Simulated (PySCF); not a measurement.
## Electronic structure of C5H15NSi (SMILES C[SiH2]NCC(C)C) in real space

```xyz
22

C     3.5027    0.6679   -0.6292
Si    2.0884   -0.4835   -0.1229
N     0.8526    0.5351    0.4982
C    -0.3841    0.0339    1.0423
C    -1.4138   -0.4083   -0.0108
C    -2.6353   -1.0116    0.6769
C    -1.8256    0.7598   -0.9032
H     3.7923    1.3270    0.1829
H     3.2401    1.2872   -1.4818
H     4.3741    0.0852   -0.9077
H     1.7235   -1.3181   -1.2865
H     2.4662   -1.3750    0.9798
H     0.7339    1.4446    0.0779
H    -0.1370   -0.8244    1.6716
H    -0.8318    0.8055    1.6792
H    -0.9400   -1.1750   -0.6327
H    -2.3473   -1.8538    1.3019
H    -3.1210   -0.2681    1.3057
H    -3.3551   -1.3601   -0.0602
H    -2.2483    1.5645   -0.3041
H    -2.5745    0.4410   -1.6247
H    -0.9703    1.1454   -1.4534
```

Geometry: GFN2-xTB.

Method: PBE0/pcSseg-1, SCF density, gas phase, non-relativistic (PySCF).

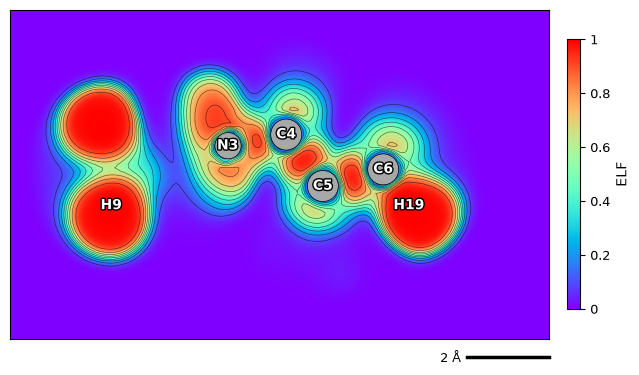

Figure 1. ELF on the plane of atoms N3, C4 and C5. Grey discs cover the atomic cores.

> Read the bonding off the picture.

The section cuts through N, C and H sites. C–N (1.44 Å): the ELF peaks at about 0.90 between the atoms; a covalent bond. C–C (1.53 Å): the ELF peaks at about 0.95 between the atoms: localised, covalent bonding. C–H (1.09 Å): the ELF climbs to about 1 towards the hydrogen, as it does in any bond to H (an ordinary covalent bond to hydrogen). The ELF also peaks beside N3, away from the bonds: lone-pair regions.

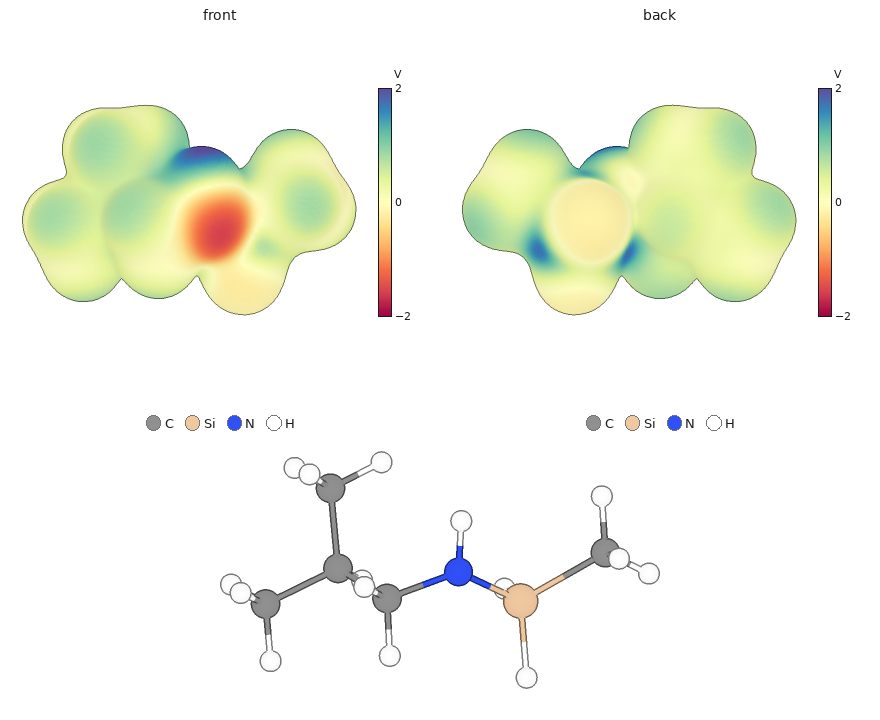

Figure 2. The electrostatic potential painted on the density surface at 0.004 e/bohr³, seen from the front and from behind; red is negative and blue positive. The bare structure is drawn below in the same view.

> Where is the surface potential most negative and most positive?

The most negative region (about −1.5 V) lies over N3, the most positive (about +1.9 V) over H13. N3 is a likely acceptor of a hydrogen bond.

Time and hardware: the PBE0/pcSseg-1 NMR shielding run behind this (22 atoms in its input) took 42 s of wall time on one thread of Arm Neoverse V1, with a peak memory of 0.92 GiB. The host was shared, so the time is rough.
